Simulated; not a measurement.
Consider Hf2CO2 MXene under blue phosphorene, AB.

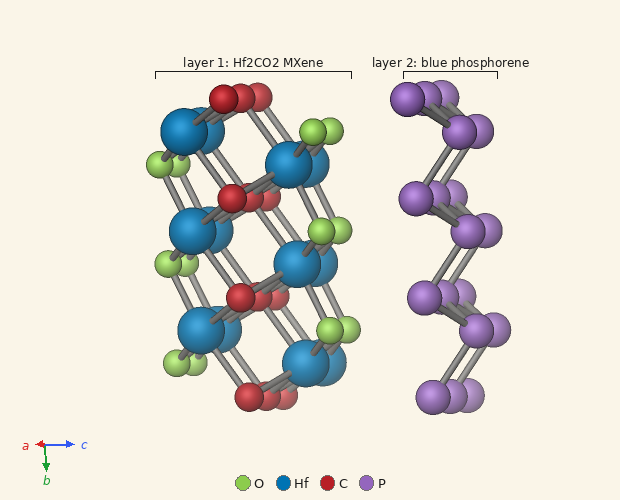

The structure (oxygen green, hafnium blue, carbon red, phosphorus purple). Bonds to atoms that aren't drawn are left out. 2×3×1 cells are drawn. Some periodic images of atoms are drawn too.

The cell holds 7 atoms: 2 O, 2 Hf, 1 C and 2 P. Its edges and angles: a = 3.259 Å, b = 3.259 Å, c = 26.818 Å, α = 90.0°, β = 90.0°, γ = 120.0°. Regions: layer 1: Hf2CO2 MXene, 5 atoms (2 O, 2 Hf and 1 C); layer 2: blue phosphorene, 2 atoms (2 P). Vacuum lies along c.

```xyz
7
Lattice="3.2587 0.0000 0.0000 -1.6293 2.8221 0.0000 0.0000 0.0000 26.8177" Properties=species:S:1:pos:R:3
O     0.0000    1.8814    9.0000
Hf    1.6293    0.9407    9.9397
C     0.0000    0.0000   11.3154
Hf    0.0000    1.8814   12.6910
O     1.6293    0.9407   13.6256
P     0.0000    0.0000   16.5754
P     1.6293    0.9407   17.8177
```

Method: plane-wave DFT, PBE-D3(BJ), built-in PAW. Run with cutoff 420 eV, 18×18×1 k-mesh, smearing width 0.02585 eV, 2 layers, PAW set soft 2. Semilocal functionals give gaps that are too small, and excitons are not included. Spin-orbit coupling is left out, which matters for the bands of elements this heavy.

Q: Give the electronic bands at this level of theory.

The 78 valence electrons fill 39 bands exactly, which allows a gap. The path shows an indirect gap of 0.95 eV (valence top at Γ, conduction bottom at M). The least direct gap is 2.03 eV.

The electronic bands at the labelled points (eV, zero at the Fermi level of the run, which the smearing sets inside the gap):

| point | band 36 | band 37 | band 38 | band 39 | band 40 | band 41 | band 42 | band 43 |
| --- | --- | --- | --- | --- | --- | --- | --- | --- |
| Γ | -1.20 | -1.20 | -0.46 | -0.46 | 1.80 | 1.80 | 2.16 | 2.83 |
| M | -3.39 | -2.51 | -1.95 | -1.61 | 0.49 | 0.89 | 2.41 | 3.07 |
| K | -2.96 | -2.91 | -2.86 | -2.74 | 0.94 | 2.14 | 3.14 | 3.15 |
| Γ | -1.20 | -1.20 | -0.46 | -0.46 | 1.80 | 1.80 | 2.16 | 2.83 |

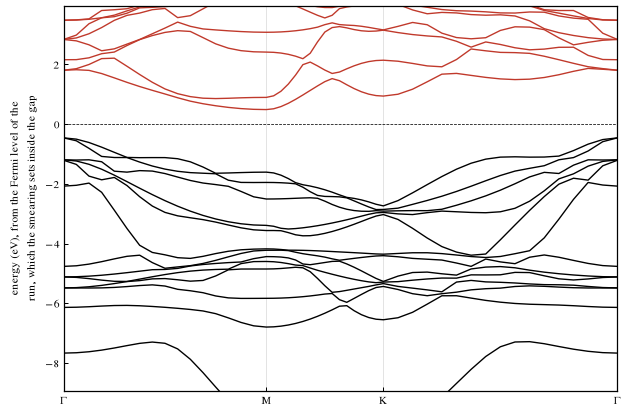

Electronic bands along the path; lines of filled and empty bands in two colours.

Measured cost of this study's runs, whether or not they are used above (PBE-D3(BJ), Hf2P2CO2, 7 atoms, cutoff 420 eV), all on 2 threads of Intel Xeon at 2.50GHz (Skylake/Cascade Lake), shared host:

| run | k-mesh | runs | wall time |
| --- | --- | --- | --- |
| cell relaxation | 12×12×1 | 1 | 11 min |
| SCF, bands and DOS | 18×18×1 | 1 | 81 s |
| SCF and bands | 18×18×1 | 2 | 1.9 min each |

[Logs are printed without paths, hosts, clocks, repeated set-up lines and the standing remarks that a program may print on its own settings, such as how far it seeks lower states.]

[Hosts, paths, dates, database ids (printed as entryN), source tags and the programs' standing remarks are cut or masked in the printed files.]

[Maps of the electrostatic potential energy from the program leave out the sawtooth potential of an applied field or a dipole correction, so their vacuum need not be flat; planar profiles and work functions include it.]
